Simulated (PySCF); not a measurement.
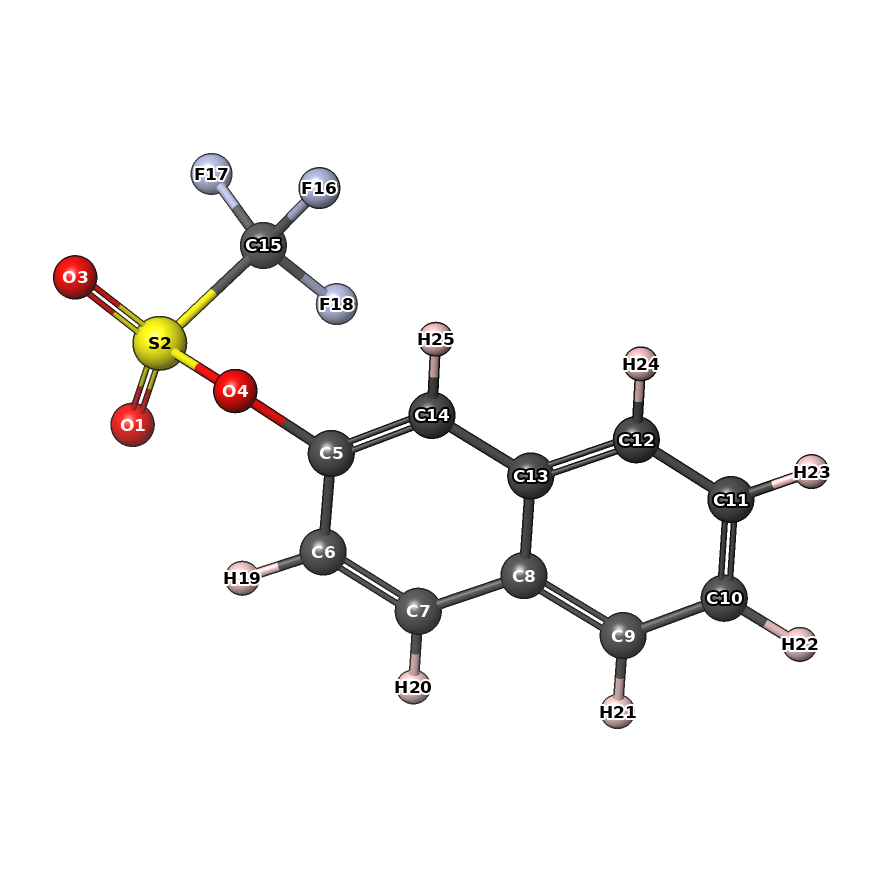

Computed geometry: GFN2-xTB optimisation. No frequency run is at hand to confirm it as a minimum. Level of theory: delta-SCF UKS SCAN, pcX-2 on the ionised atom, pcseg-1 elsewhere, spin-free X2C (atomic blocks) (PySCF 2.14.0).

Give the core-electron binding energies (to vacuum; p and d levels without spin–orbit splitting) of S2 1s, S2 2p, C5 1s, F18 1s.

```json
{"atom": "S2", "level": "1s", "binding energy (eV)": "2484.1"}
{"atom": "S2", "level": "2p", "binding energy (eV)": "175.5"}
{"atom": "C5", "level": "1s", "binding energy (eV)": "292.3"}
{"atom": "F18", "level": "1s", "binding energy (eV)": "694.5"}
```

Cost: the PySCF run behind this (25 atoms in its input) took 5.3 min of wall time on one thread of Arm Neoverse N1, with a peak memory of 0.65 GiB. The host was shared, so the time is rough.
